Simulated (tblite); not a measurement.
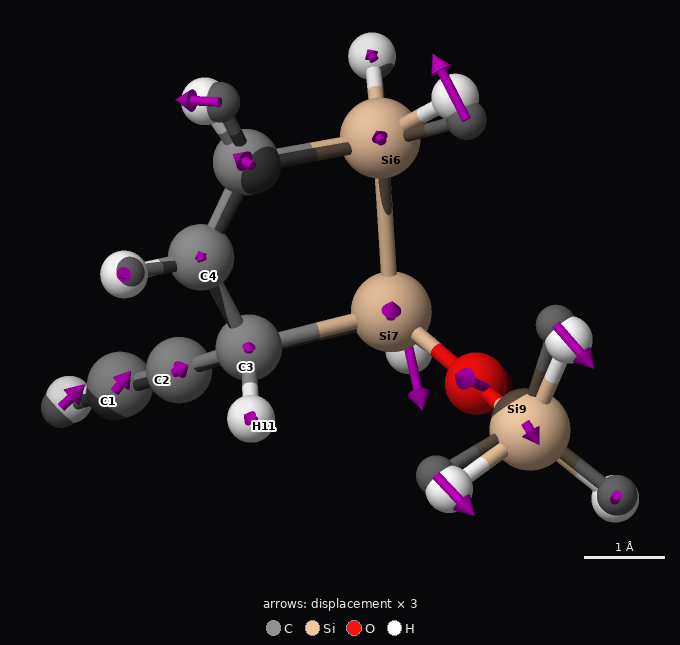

A relaxation of C5H10OSi3. The starting structure is drawn faded, the final one solid; purple arrows show the displacements, 3 times their true length. The two geometries are superimposed by the best rigid fit.

Style: ball-and-stick. Shown at a tilt.

Level of theory: GFN2-xTB geometry optimisation, gas phase in tblite 0.8.0. 

Q: Atoms of which element are displaced furthest, and by how much?

A: Hydrogen: up to 0.43 Å, against 0.24 Å for oxygen.

Q: What happened in the run?

A: The energy falls by 0.437 eV in 74 geometry steps. The atom that moves furthest after the best rigid fit is an H atom (0.43 Å). By element the largest moves are H 0.43 Å, O 0.24 Å, C 0.12 Å, Si 0.11 Å. Some distances before and after: Si–Si 2.358 → 2.299 Å, C–C 1.495 → 1.444 Å, C–Si 1.848 → 1.889 Å, O–Si 1.659 → 1.620 Å. Bond angles that change, for instance: Si–O–Si 139.2° → 155.0°, Si–Si–H 112.3° → 127.6°, O–Si–H 110.7° → 101.7°.

The GFN2-xTB geometry optimisation behind this (19 atoms in its input) took 1.4 s (wall time) on one thread of Arm Neoverse N1, with a peak memory of 0.18 GiB. The host was shared with other jobs.
